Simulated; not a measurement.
# Electrostatic potential of Cu(210)

A slab of Cu(210) between vacuum on both sides (r²SCAN, 12 × 12 k-points in the plane). The curve is the electrostatic potential energy of an electron, averaged over planes parallel to the surface; zero is the Fermi level.

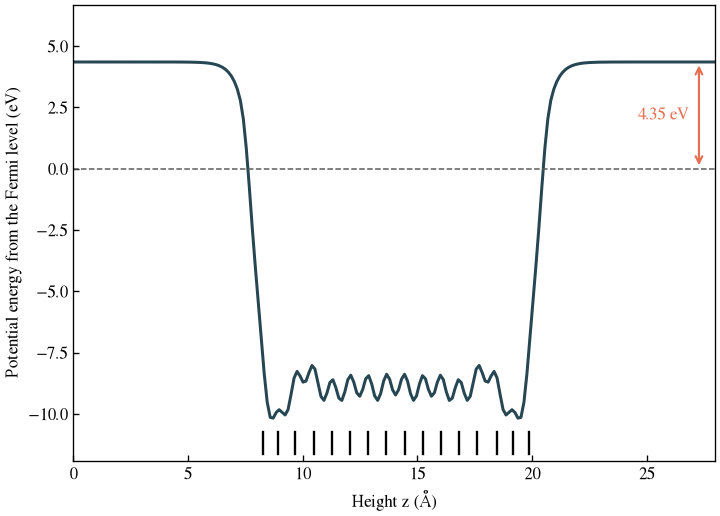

Away from the slab the potential is flat, and its height above the Fermi level is the work function: 4.35 eV on both faces. The ticks at the foot mark the 16 atomic layers, 11.6 Å from the first to the last. Near the atoms the curve depends on how their cores are smoothed; only its flat parts count here.

Values given without a source come from calculations.

Cost of the run (relaxation of atoms, r2SCAN, Cu, 16 atoms, k-mesh 12×12×1, cutoff 500 eV): 16 min of wall time on 8 threads of Arm Neoverse V1, shared host.
